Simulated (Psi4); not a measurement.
# SnHBr2F: single-point calculation

- system: SnHBr2F
- method: wB97X-D/def2-SVP, RKS, core potentials def2 (Psi4 1.11)

The geometry comes from this level: PBE0-D4/def2-TZVP.

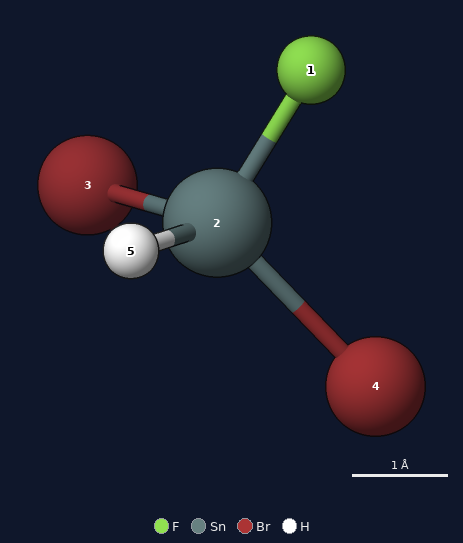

Fig. 1: The input geometry (ball-and-stick view, seen at a tilt; atoms are numbered from 1 in the order of the input). Sticks mark near contacts. Bond lengths as drawn: Br–Sn 2.44 Å, F–Sn 1.90 Å and H–Sn 1.69 Å.

Input file (br2fhsn.inp):
```
memory 1.6 GB

molecule molecule1 {
  0 1
  F     -0.790800     0.076800     1.711100
  Sn     0.103100     0.128500     0.029800
  Br     1.255300    -2.016600    -0.166100
  Br    -1.665500     0.277600    -1.648600
  H      1.147800     1.460300     0.032300
  symmetry c1
}

set globals {
  basis def2-SVP
  scf_type df
  diis_max_vecs 4
}

energy_value, wavefunction = energy("wb97x-d", return_wfn=True)
```

Hardware: 1 thread of AMD EPYC (Zen 3), 64 GiB of memory available, shared host.

Launch command:
```bash
psi4 br2fhsn.inp br2fhsn.out -n 1
```

Log:
```
Psi4 1.11 release

   => Loading Basis Set <=

    Name: DEF2-SVP
    Role: ORBITAL
    Keyword: BASIS

    !!!  WARNING: ECP capability is in beta. Please check occupations closely.  !!!

   => WB97X-D: Empirical Dispersion <=

    Chai and Head-Gordon Dispersion Correction

        s6 =       1.000000

         ---------------------------------------------------------
                                   SCF
                              RKS Reference
                        1 Threads,   1525 MiB Core
         ---------------------------------------------------------

  ==> Geometry <==

    Molecular point group: c1
    Full point group: C1

    Geometry (in Angstrom), charge = 0, multiplicity = 1:

       Center              X                  Y                   Z               Mass
    ------------   -----------------  -----------------  -----------------  -----------------
         F           -0.677019655091     0.476137385948     2.070801299623    18.998403162730
         SN           0.216880344909     0.527837385948     0.389501299623   119.902201630000
         BR           1.369080344909    -1.617262614052     0.193601299623    78.918337600000
         BR          -1.551719655091     0.676937385948    -1.288898700377    78.918337600000
         H            1.261580344909     1.859637385948     0.392001299623     1.007825032230

  Running in c1 symmetry.

  Rotational constants: A =      0.07009  B =      0.02524  C =      0.02020 [cm^-1]
  Rotational constants: A =   2101.28127  B =    756.56664  C =    605.53421 [MHz]
  Nuclear repulsion =  665.723013420563348

  Charge       = 0
  Multiplicity = 1
  Electrons    = 102
  Nalpha       = 51
  Nbeta        = 51

  ==> Algorithm <==

  SCF Algorithm Type is DF.
  DIIS enabled.
  MOM disabled.
  Fractional occupation disabled.
  Guess Type is SAD.
  Energy threshold   = 1.00e-06
  Density threshold  = 1.00e-06
  Integral threshold = 1.00e-12

  ==> Primary Basis <==

  Basis Set: DEF2-SVP
    Blend: DEF2-SVP
    Number of shells: 43
    Number of basis functions: 109
    Number of Cartesian functions: 118
    Spherical Harmonics?: true
    Max angular momentum: 2

  Core potential: DEF2-SVP
    Number of shells: 4
    Number of ECP primitives: 18
    Number of ECP core electrons: 28
    Max angular momentum: 3

  ==> DFT Potential <==

   => LibXC <=

    Version 7.1.2

   => Composite Functional: WB97X-D <=

    wB97X-D Hyb-GGA Exchange-Correlation Functional

    Deriv               =              1
    GGA                 =           TRUE
    Meta                =          FALSE

    Exchange Hybrid     =           TRUE
    MP2 Hybrid          =          FALSE

   => Exchange-Correlation Functionals <=

    1.0000   wB97X-D range-separated functional

   => Exact (HF) Exchange <=

    0.7780            HF,LR [omega = 0.2000]
    0.2220               HF

   => LibXC Density Thresholds  <==

    XC_HYB_GGA_XC_WB97X_D:  1.00E-14

   => Molecular Quadrature <=

    Radial Scheme          =       TREUTLER
    Pruning Scheme         =           NONE
    Nuclear Scheme         =       TREUTLER

    Blocking Scheme        =         OCTREE
    BS radius alpha        =              1
    Pruning alpha          =              1
    Radial Points          =             75
    Spherical Points       =            302
    Total Points           =         106740
    Total Blocks           =            882
    Max Points             =            254
    Max Functions          =             96
    Weights Tolerance      =       1.00E-15

   => Loading Basis Set <=

    Name: (DEF2-SVP AUX)
    Role: JKFIT
    Keyword: DF_BASIS_SCF

  ==> Integral Setup <==

  DFHelper Memory: AOs need 0.205 GiB; user supplied 0.913 GiB.
  SCF_SUBTYPE=INCORE selected. In-core MEM_DF algorithm will be used.
  Using in-core AOs.

  ==> MemDFJK: Density-Fitted J/K Matrices <==

    J tasked:                   Yes
    K tasked:                   Yes
    wK tasked:                  Yes
    Omega:                2.000E-01
    Memory [MiB]:               934
    Algorithm:                 Core
    Schwarz Cutoff:           1E-12
    Mask sparsity (%):      12.2380
    Fitting Condition:        1E-10

   => Auxiliary Basis Set <=

  Basis Set: (DEF2-SVP AUX)
    Blend: DEF2-UNIVERSAL-JKFIT
    Number of shells: 197
    Number of basis functions: 845
    Number of Cartesian functions: 1164
    Spherical Harmonics?: true
    Max angular momentum: 5

  Cached 100.0% of DFT collocation blocks in 0.205 [GiB].

  Minimum eigenvalue in the overlap matrix is 1.6939931027E-02.
  Reciprocal condition number of the overlap matrix is 4.6554625480E-03.
    Using symmetric orthogonalization.

  ==> Pre-Iterations <==

  SCF Guess: Superposition of Atomic Densities via on-the-fly atomic UHF (no occupation information).

   -------------------------
    Irrep   Nso     Nmo
   -------------------------
     A        109     109
   -------------------------
    Total     109     109
   -------------------------

  ==> Iterations <==

                           Total Energy        Delta E     RMS |[F,P]|

   @DF-RKS iter SAD: -5458.07586117523715   -5.45808e+03   0.00000e+00
   @DF-RKS iter   1: -5462.00407771556547   -3.92822e+00   1.72814e-02 DIIS/ADIIS
   @DF-RKS iter   2: -5462.17713825465762   -1.73061e-01   1.47328e-02 DIIS/ADIIS
   @DF-RKS iter   3: -5462.61279371201999   -4.35655e-01   1.45496e-03 DIIS/ADIIS
   @DF-RKS iter   4: -5462.62110233828480   -8.30863e-03   3.85062e-04 DIIS/ADIIS
   @DF-RKS iter   5: -5462.62163023775338   -5.27899e-04   7.50203e-05 DIIS
   @DF-RKS iter   6: -5462.62166682508087   -3.65873e-05   1.63286e-05 DIIS
   @DF-RKS iter   7: -5462.62166964876269   -2.82368e-06   3.74425e-06 DIIS
   @DF-RKS iter   8: -5462.62166988116405   -2.32401e-07   1.51437e-06 DIIS
   @DF-RKS iter   9: -5462.62166990651622   -2.53522e-08   3.27720e-07 DIIS
  Energy and wave function converged.

  ==> Post-Iterations <==

   Electrons on quadrature grid:
      Ntotal   =  102.0001439321 ; deviation = 1.439e-04

    Orbital Energies [Eh]
    ---------------------

    Doubly Occupied:

       1A   -483.077531     2A   -483.077519     3A    -62.659757
       4A    -62.659748     5A    -56.466621     6A    -56.466614
       7A    -56.464030     8A    -56.464024     9A    -56.463986
      10A    -56.463981    11A    -24.784355    12A     -8.828141
      13A     -8.828134    14A     -6.651439    15A     -6.651436
      16A     -6.641649    17A     -6.641645    18A     -6.641519
      19A     -6.641515    20A     -5.293180    21A     -3.632184
      22A     -3.630837    23A     -3.627629    24A     -2.755633
      25A     -2.755625    26A     -2.752906    27A     -2.752899
      28A     -2.752821    29A     -2.752814    30A     -2.745067
      31A     -2.745063    32A     -2.745038    33A     -2.745033
      34A     -1.258395    35A     -1.203457    36A     -1.200591
      37A     -1.197197    38A     -1.196556    39A     -1.161422
      40A     -0.890633    41A     -0.874782    42A     -0.633563
      43A     -0.510297    44A     -0.501076    45A     -0.498998
      46A     -0.452256    47A     -0.446145    48A     -0.406817
      49A     -0.398879    50A     -0.397882    51A     -0.391724

    Virtual:

      52A     -0.021719    53A      0.046827    54A      0.056628
      55A      0.120901    56A      0.196488    57A      0.242116
      58A      0.249500    59A      0.312436    60A      0.350229
      61A      0.356360    62A      0.423812    63A      0.445600
      64A      0.481198    65A      0.509334    66A      0.557056
      67A      0.588232    68A      0.589002    69A      0.593247
      70A      0.599706    71A      0.610166    72A      0.628839
      73A      0.658764    74A      0.662909    75A      0.732023
      76A      0.751415    77A      0.761234    78A      0.767443
      79A      0.785533    80A      0.821683    81A      0.894146
      82A      1.065572    83A      1.074894    84A      1.335036
      85A      1.358074    86A      1.390213    87A      1.578494
      88A      1.593456    89A      1.770914    90A      1.921379
      91A      3.185738    92A      3.186605    93A      3.194465
      94A      3.199165    95A      3.291634    96A      3.499600
      97A      3.501048    98A      3.504443    99A      3.507104
     100A      3.511714   101A      3.554358   102A      3.561942
     103A      3.597684   104A      3.684948   105A      3.720700
     106A     15.177602   107A     15.438191   108A     15.448054
     109A     52.458815

    Final Occupation by Irrep:
              A
    DOCC [    51 ]
    NA   [    51 ]
    NB   [    51 ]

  @DF-RKS Final Energy: -5462.62166990651622

   => Energetics <=

    Nuclear Repulsion Energy =            665.7230134205633476
    One-Electron Energy =               -9009.2858093662944157
    Two-Electron Energy =                3038.1272603062584494
    DFT Exchange-Correlation Energy =    -157.1842013358558461
    Empirical Dispersion Energy =          -0.0019329311881218
    VV10 Nonlocal Energy =                  0.0000000000000000
    Total Energy =                      -5462.6216699065153080

Computation Completed

Properties will be evaluated at   0.000000,   0.000000,   0.000000 [a0]

Properties computed using the SCF density matrix

 Multipole Moments:

 ------------------------------------------------------------------------------------
     Multipole            Electronic (a.u.)      Nuclear  (a.u.)        Total (a.u.)
 ------------------------------------------------------------------------------------

 L = 1.  Multiply by 2.5417464519 to convert [e a0] to [Debye]
 Dipole X            :         12.8348817          -12.1936559            0.6412258
 Dipole Y            :         29.1846497          -28.6370734            0.5475763
 Dipole Z            :         19.8741516          -20.2903058           -0.4161542
 Magnitude           :                                                    0.9403162

 ------------------------------------------------------------------------------------

	total time  =         20 seconds =       0.33 minutes

    Psi4 run time: 0:00:19.96
```

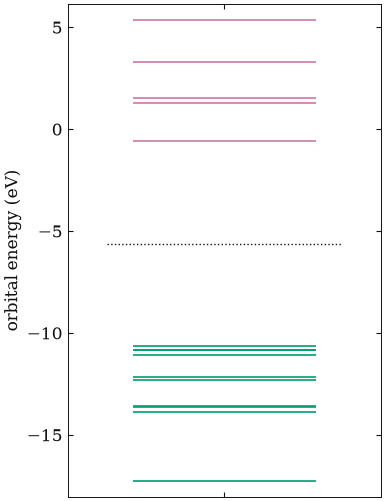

Fig. 2: Orbital energies near the frontier; the dotted line parts filled from empty levels, and levels within 0.02 eV of each other stand side by side. Highest filled −10.66 eV, lowest empty −0.59 eV, 10.07 eV apart.

Summary:

```json
{"quantity": "outcome", "value": "converged"}
{"quantity": "total energy", "value": "−5462.621670 hartree"}
{"quantity": "dispersion energy", "value": "−0.001933 hartree"}
{"quantity": "basis functions", "value": "109"}
{"quantity": "HOMO", "value": "−10.66 eV"}
{"quantity": "LUMO", "value": "−0.59 eV"}
{"quantity": "dipole moment", "value": "2.39 D"}
{"quantity": "wall time", "value": "23 s"}
{"quantity": "peak memory", "value": "0.67 GiB"}
```
